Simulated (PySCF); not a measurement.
## NMR shielding calculation, with input and output: C$_{4}$H$_{5}$F$_{2}$NO$_{2}$

The run: NMR shielding calculation of C$_{4}$H$_{5}$F$_{2}$NO$_{2}$, SMILES C=C(OC(F)F)C(N)=O. Method and program: GIAO PBE0/pcSseg-1 NMR shielding, non-relativistic, gas phase (PySCF 2.14.0).

The geometry comes from this level: GFN2-xTB. Figures and captions count atoms from 1; the log counts them from 0 in places.

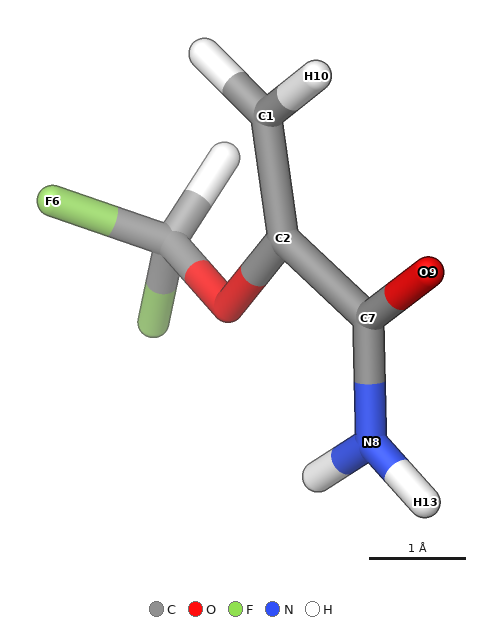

Figure 1. The input geometry (stick view, seen at a tilt; atoms are numbered from 1 in the order of the input).

## Input
```
{"job": {"xc": "PBE0", "basis": "pcSseg-1", "kind": "nmr", "pop": false}, "charge": 0, "multiplicity": 1}
C     -0.197690     1.668180     0.238171
C     -0.306795     0.354962     0.095562
O      0.680281    -0.504239    -0.372549
C      1.943513    -0.033941    -0.466829
F      2.756611    -1.090260    -0.605646
F      2.122859     0.727862    -1.572257
C     -1.589785    -0.355168     0.440353
N     -1.582431    -1.674360     0.175282
O     -2.531790     0.234711     0.918816
H     -1.051983     2.198953     0.618674
H      0.674946     2.240963    -0.018575
H      2.274992     0.560720     0.405416
H     -2.411031    -2.212893     0.363393
H     -0.782374    -2.115963    -0.241979
```

The first line tells a small driver script what to run in PySCF; the rest is the geometry in Å.

Run on 1 CPU thread, shared host.

Command:
```bash
OMP_NUM_THREADS=1 python <driver script> task.json out
```

## Log
```
coarse grid: 12856 points
cycle   1  E = -559.3498245900  dE =  1.735e+00  |g| = 1.159e+00  |ddm| = 3.394e+00
cycle   2  E = -558.7093878579  dE =  6.404e-01  |g| = 2.167e+00  |ddm| = 3.122e+00
cycle   3  E = -559.5679424360  dE = -8.586e-01  |g| = 3.834e-01  |ddm| = 2.535e+00
cycle   4  E = -559.5945959568  dE = -2.665e-02  |g| = 9.685e-02  |ddm| = 3.360e-01
cycle   5  E = -559.5960403622  dE = -1.444e-03  |g| = 2.680e-02  |ddm| = 7.415e-02
cycle   6  E = -559.5961980438  dE = -1.577e-04  |g| = 8.003e-03  |ddm| = 2.480e-02
cycle   7  E = -559.5962105616  dE = -1.252e-05  |g| = 3.346e-03  |ddm| = 7.600e-03
cycle   8  E = -559.5962127447  dE = -2.183e-06  |g| = 7.253e-04  |ddm| = 3.065e-03
final grid: 128312 points
cycle   9  E = -559.6807138925  dE = -3.552e-05  |g| = 1.405e-02  |ddm| = 2.707e-02
cycle  10  E = -559.6806304741  dE =  8.342e-05  |g| = 2.553e-02  |ddm| = 2.803e-02
cycle  11  E = -559.6807486988  dE = -1.182e-04  |g| = 2.891e-03  |ddm| = 2.061e-02
cycle  12  E = -559.6807501892  dE = -1.490e-06  |g| = 4.559e-04  |ddm| = 2.445e-03
cycle  13  E = -559.6807502178  dE = -2.856e-08  |g| = 2.373e-04  |ddm| = 5.252e-04
cycle  14  E = -559.6807502291  dE = -1.131e-08  |g| = 7.487e-05  |ddm| = 2.199e-04
cycle  15  E = -559.6807502302  dE = -1.069e-09  |g| = 1.477e-05  |ddm| = 5.313e-05
cycle  16  E = -559.6807502302  dE = -4.616e-11  |g| = 4.831e-06  |ddm| = 1.337e-05
```

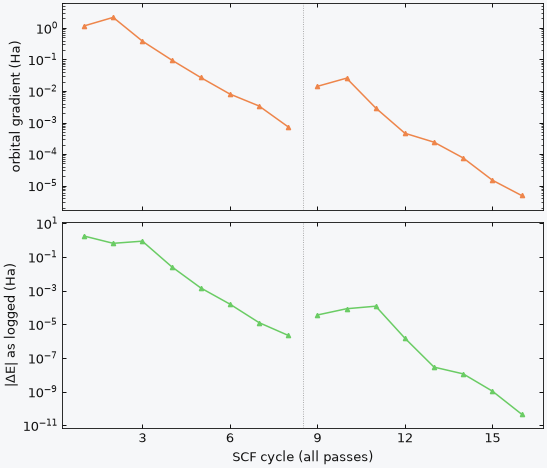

Figure 2. Convergence of the self-consistent field: orbital gradient and size of the energy change against the SCF cycle. The dotted line marks the change from a coarse to the final integration grid. The first 8 cycles use a coarse grid, the final grid takes over at cycle 9, and the field converges after 16 cycles in all.

```
converged SCF energy = -559.6807502302

GIAO shielding tensors (ppm)
atom      isotropic    diamagn.    paramagn.     s11        s22        s33       span
  0 C       82.020     256.748    -174.728    -13.479     78.822    180.718    194.197
  1 C       30.561     255.010    -224.449    -74.061     71.625     94.117    168.178
  2 O      163.302     405.698    -242.396    131.337    141.140    217.429     86.092
  3 C       64.750     237.885    -173.135     47.002     71.682     75.566     28.565
  4 F      274.996     469.429    -194.433    175.512    300.249    349.226    173.714
  5 F      267.231     472.496    -205.266    191.237    260.286    350.169    158.932
  6 C       26.088     242.842    -216.754    -69.148     53.461     93.952    163.100
  7 N      158.856     323.801    -164.945     62.790    178.872    234.905    172.115
  8 O      -46.878     399.052    -445.930   -303.428   -179.593    342.387    645.815
  9 H       25.531      30.589      -5.058     22.743     25.271     28.580      5.837
 10 H       26.688      31.246      -4.558     23.983     25.063     31.018      7.035
 11 H       25.108      28.558      -3.450     22.604     24.434     28.286      5.682
 12 H       26.964      29.068      -2.104     22.731     23.021     35.140     12.410
 13 H       25.608      33.976      -8.368     18.676     27.930     30.218     11.543
```

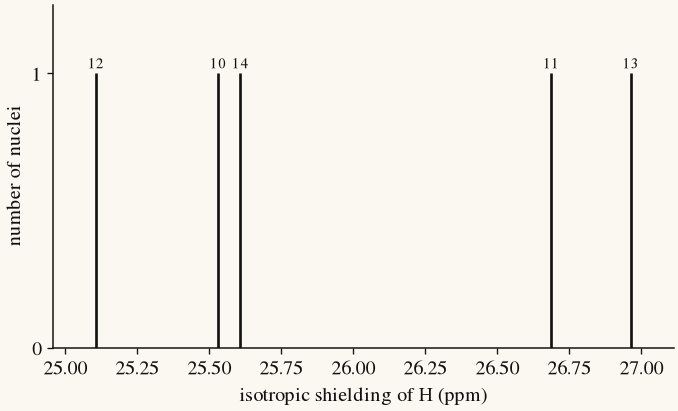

Figure 3. Isotropic shieldings of the hydrogen nuclei in this fixed geometry, labelled by atom number; shielding grows to the right, so chemical shift grows to the left. The least shielded is H12 (25.1 ppm), the most shielded H13 (27.0 ppm).

## Summary

```json
{"quantity": "outcome", "value": "converged"}
{"quantity": "total energy", "value": "−559.680750 hartree"}
{"quantity": "HOMO", "value": "−7.84 eV"}
{"quantity": "LUMO", "value": "−1.20 eV"}
{"quantity": "dipole moment", "value": "1.70 D"}
{"quantity": "isotropic shielding, C", "value": "26.1 to 82.0 ppm"}
{"quantity": "isotropic shielding, O", "value": "−46.9 to 163.3 ppm"}
{"quantity": "isotropic shielding, F", "value": "267.2 to 275.0 ppm"}
{"quantity": "isotropic shielding, N", "value": "158.9 ppm"}
{"quantity": "isotropic shielding, H", "value": "25.1 to 27.0 ppm"}
{"quantity": "wall time", "value": "17 s"}
{"quantity": "peak memory", "value": "0.81 GiB"}
```

Hardware used: one thread of Arm Neoverse V2. The machine was shared with other jobs.
